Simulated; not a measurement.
C$_{2}$H$_{6}$···N$_{2}$ (SMILES CC.N#N)

The calculation's input:

```
crystal:
  periodic: [false, false, false]
  atoms:
    - {symbol: C, position_ang: [-0.370923, -0.726338, -0.525760]}
    - {symbol: C, position_ang: [0.207911, 0.610218, -0.955363]}
    - {symbol: H, position_ang: [0.350043, -1.305992, 0.055839]}
    - {symbol: H, position_ang: [-1.262239, -0.594920, 0.092598]}
    - {symbol: H, position_ang: [-0.657375, -1.331859, -1.388898]}
    - {symbol: H, position_ang: [-0.512614, 1.186690, -1.540375]}
    - {symbol: H, position_ang: [1.100602, 0.478363, -1.571398]}
    - {symbol: H, position_ang: [0.490895, 1.219728, -0.093818]}
    - {symbol: N, position_ang: [0.682310, -0.177651, 3.015233]}
    - {symbol: N, position_ang: [-0.028510, 0.641462, 2.911943]}
basis:
  gaussian: {orbitals: "def2-TZVPPD.json"}
hamiltonian: {xc: pbe0, dispersion: d4}
output: {orbitals: {seedname: orbitals}}
```

Launched as:

```sh
dft run in.yaml --threads 4 --pin off --events-out ev --progress --plain --max-ram 9574MiB
```

Geometry: PBE0-D4/def2-TZVP.

Level of theory: RKS PBE0-D4/def2-TZVPPD.

### What will maps of the electron density and electron localisation function show?

C–C (1.52 Å): ρ is about 1.7 e/Å³ halfway; the ELF peaks at about 0.95 between the atoms (a shared electron pair).
C–H (1.09 Å): the density is about 2 e/Å³ at the midpoint; the ELF climbs to about 1 towards the hydrogen, as it does in any bond to H: an ordinary covalent bond to hydrogen.

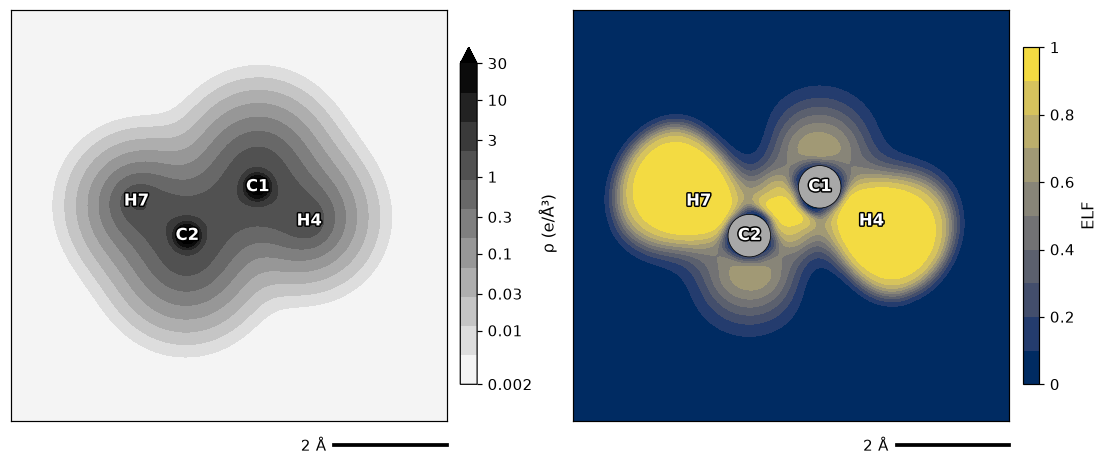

Computed electron density and electron localisation function on the plane of atoms C2, C1 and H4, in this order. Grey discs cover the atomic cores in the ELF map. 

Timing: the PBE0-D4/def2-TZVPPD run behind this (10 atoms in its input) took 1.2 s of wall time on 4 threads of Intel Xeon Platinum 8488C. The host was shared, so the time is rough. The program was a development build.
